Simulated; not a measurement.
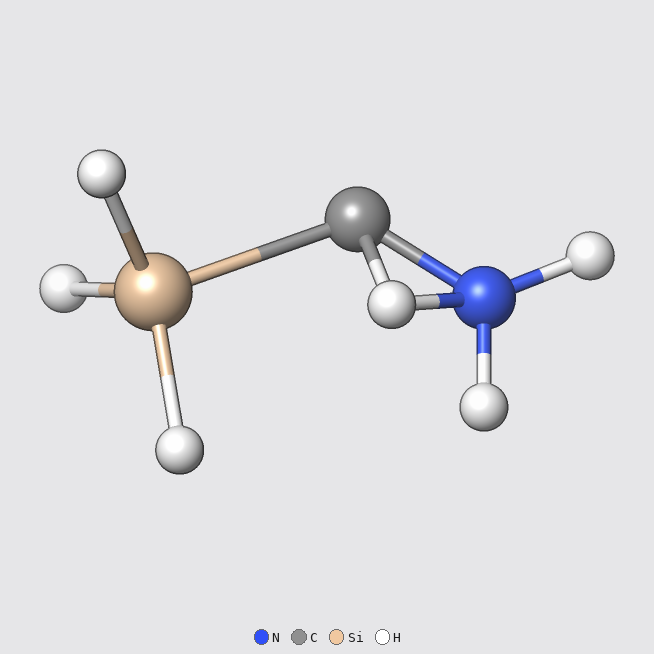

Starting geometry of the run.

Input:

```yaml
crystal:
  periodic: [false, false, false]
  atoms:
    - {symbol: N, position_ang: [-0.782937, 0.753959, -1.041598]}
    - {symbol: C, position_ang: [0.029628, 0.689058, -0.057455]}
    - {symbol: Si, position_ang: [0.568017, -0.940875, 0.809071]}
    - {symbol: H, position_ang: [-1.207395, -0.080327, -1.438234]}
    - {symbol: H, position_ang: [-1.045340, 1.635142, -1.476271]}
    - {symbol: H, position_ang: [-0.140054, -0.023275, -0.889910]}
    - {symbol: H, position_ang: [2.034369, -0.956173, 0.628640]}
    - {symbol: H, position_ang: [-0.154313, -2.010226, 0.088179]}
    - {symbol: H, position_ang: [0.139805, -0.742281, 2.209187]}
basis:
  gaussian: {orbitals: def2-SVP}
total_charge: 1
hamiltonian: {xc: pbe, dispersion: d4}
relax: {f_tol: 0.03, max_steps: 250}
```

It was started with:

```sh
dft run in.yaml --threads 2 --pin off --events-out ev --progress --plain --max-ram 4352MiB
```

Output (its end):

```
874 factors; their error is unknown
mean field -10482.77896029 eV, -385.2350213078 hartree, gradient 2.1e-5 eV, S^2 0.000000; 1 other end points of the search recorded, 0 dependent functions left out
the calculation of the forces begins
reference -10482.77899201 eV, -385.2350224734 hartree; 16, 16 occupied and 60, 60 virtual orbitals, 874 factors
Total energy: -10482.88991520 eV, -385.2390988255 hartree
Atom 0 at    -0.849646     0.797581    -0.997271 Å, force     0.000346     0.012035     0.007808 eV/Å
Atom 1 at    -0.118915    -0.254441    -0.810785 Å, force    -0.009452    -0.011449    -0.011005 eV/Å
Atom 2 at     0.550681    -0.874176     0.895289 Å, force    -0.001920     0.002151    -0.000767 eV/Å
Atom 3 at    -1.180180     1.087894    -1.932361 Å, force    -0.003897    -0.002372     0.003017 eV/Å
Atom 4 at    -1.139969     1.405592    -0.214147 Å, force    -0.000179     0.003576    -0.000342 eV/Å
Atom 5 at     0.119392    -0.819774    -1.735186 Å, force     0.013007    -0.005096     0.002079 eV/Å
Atom 6 at     2.035701    -0.857697     0.707326 Å, force     0.000239    -0.000251     0.001606 eV/Å
Atom 7 at    -0.011717    -2.256525     1.008982 Å, force    -0.000344    -0.000321    -0.002327 eV/Å
Atom 8 at     0.036432     0.096548     1.909760 Å, force     0.002201     0.001727    -0.000069 eV/Å
Dipole moment:    -0.370038     0.434160    -0.537997 e Å
```

Cost: the run behind this (9 atoms in its input) took 17 s of wall time on 2 threads of Arm Neoverse V2. The host was shared with other jobs. The program was a development build.
